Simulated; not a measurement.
CH3GaOS

```yaml
atoms:
  - { symbol: S, position_ang: [-2.6117, 0.4396, -1.3583] }
  - { symbol: Ga, position_ang: [-0.7537, 1.6640, -0.7406] }
  - { symbol: C, position_ang: [1.3733, -0.3528, 0.7424] }
  - { symbol: O, position_ang: [0.2866, -0.4856, 0.2460] }
  - { symbol: H, position_ang: [-2.0779, -0.6829, -0.8485] }
  - { symbol: H, position_ang: [1.8813, 0.6280, 0.7672] }
  - { symbol: H, position_ang: [1.9021, -1.2104, 1.1919] }
```

Geometry: PBE0-D4/def2-TZVP; at this geometry the atoms fall into two loosely joined parts.

Method: RKS PBE0-D4/def2-TZVPP.

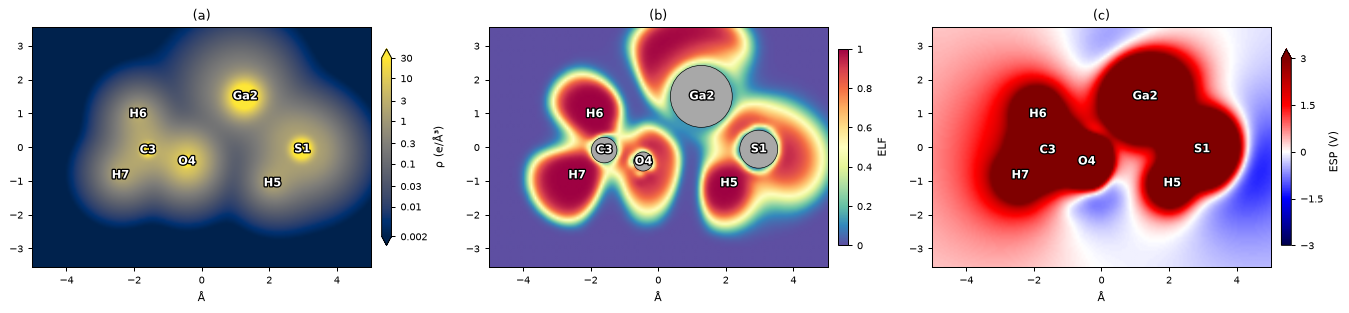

Figure 1. (a) total electron density; (b) ELF; (c) electrostatic potential on the molecular plane. Grey discs cover the atomic cores in the ELF map.

Question: Read the bonding off the picture.

Answer:
- The section cuts through S, Ga, C, O and H sites.
- C–O (1.20 Å): ρ at the midpoint is about 3.4 e/Å³; the ELF peaks at about 0.85 between the atoms: a multiple bond.
- Ga–S (2.31 Å): the density is about 0.59 e/Å³ at the midpoint; the ELF peaks at about 0.85 in the valence shell of S, 0.9 Å from its nucleus, and is about 0.70 at the midpoint.
- C–H (1.10 Å): the density is about 2.1 e/Å³ at the midpoint; the ELF climbs to about 1 towards the hydrogen, as it does in any bond to H (a covalent bond by its length).
- S–H (1.34 Å): the density is about 1.5 e/Å³ at the midpoint; the ELF climbs to about 1 towards the hydrogen.
- The ELF also peaks beside O4 and S1, away from the bonds: lone-pair regions.
- In this plane, outside the dense part of the molecule, the potential is most negative (−1.3 V) near S1.

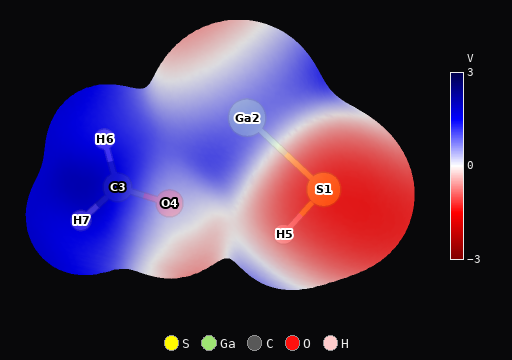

Figure 2. The molecular electrostatic potential painted on the density surface at 0.002 e/bohr³, seen across its widest extent; the colour scale runs from red (negative) to blue (positive).

Question: Describe the electrostatic potential map.

Answer: The most negative region (about −1.3 V) lies over S1, the most positive (about +2.0 V) over the π face of C3.

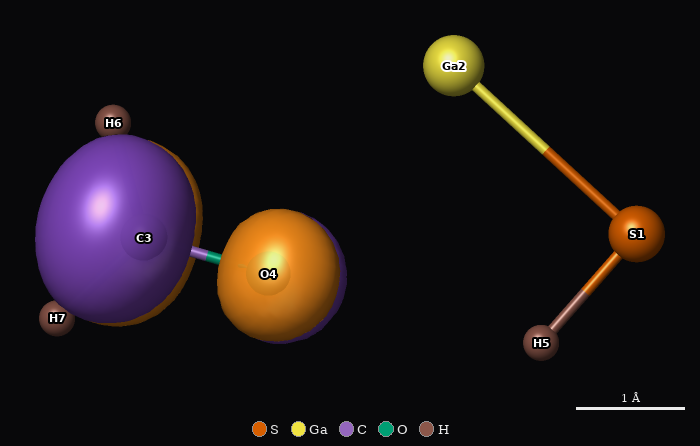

Figure 3. One frontier orbital at ±0.2 Å⁻³ᐟ² (orange and purple are the two phases), seen across its widest extent.

Question: Which orbital is it: HOMO or LUMO?

Answer: The LUMO, at −2.25 eV. By Hirshfeld shares it lies mainly on C3 (about 55 %), O4 (about 30 %), H7 (about 5 %) and H6 (about 5 %); it changes sign across the molecular plane (π type); π-antibonding (a node) across C3–O4.

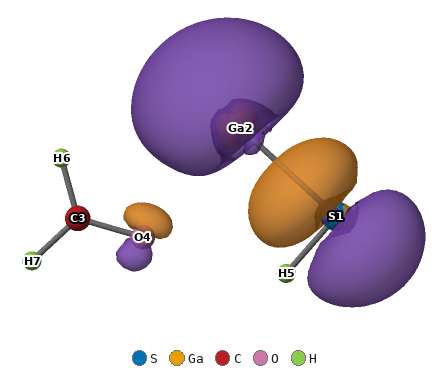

Figure 4. One frontier orbital at ±0.1 Å⁻³ᐟ² (orange and purple are the two phases), seen across its widest extent.

Question: Which orbital is it: HOMO or LUMO?

Answer: The HOMO, at −6.00 eV. By Hirshfeld shares it lies mainly on Ga2 (about 60 %) and S1 (about 35 %); it is symmetric in the molecular plane (an in-plane orbital: σ, lone-pair or in-plane π type).

The PBE0-D4/def2-TZVPP single point behind this (7 atoms in its input) took 4.2 s of wall time on 2 threads of Arm Neoverse V1. Command: `dft run in.yaml --threads 2 --pin off --events-out ev --progress --plain --max-ram 4352MiB`. The host was shared, so the time is rough. The program was a development build.
